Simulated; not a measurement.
# States layer by layer in Sr/Ta(100)

The density of states of Sr/Ta(100), projected onto the atoms of each layer (PBE, 5 × 5 k-points in the plane). Symbols along the top name the layers, the dashed line is the Fermi level. The brightest or darkest 1 % of values share one colour.

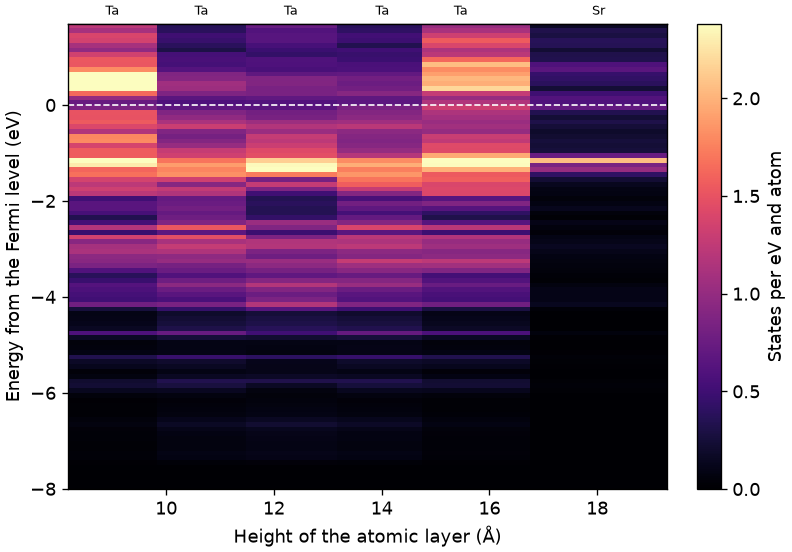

The filled Sr states in this window gather around −1.1 eV: 67 % of them lie within 0.75 eV of it. Within 1 eV of the Fermi level the Ta layer at 9.0 Å has the most states, 1.75 per eV and atom, and the Sr layer at 18.0 Å (one atom a cell, where full layers have four) the fewest, 0.39. There is one Sr atom to 43.8 Å² of surface. Sr sits on the upper face alone, at bridge sites; whether it would rather sit elsewhere isn't told here. The lower face is bare. Only some of the empty bands were computed, so the map stops below the last of them and may lack states near its top. Spin–orbit coupling is left out.

Cost of the run (relaxation of atoms and DOS, PBE, SrTa20, 21 atoms, k-mesh 5×5×1, cutoff 420 eV): 12 min of wall time on 4 threads of Arm Neoverse V1, shared host.
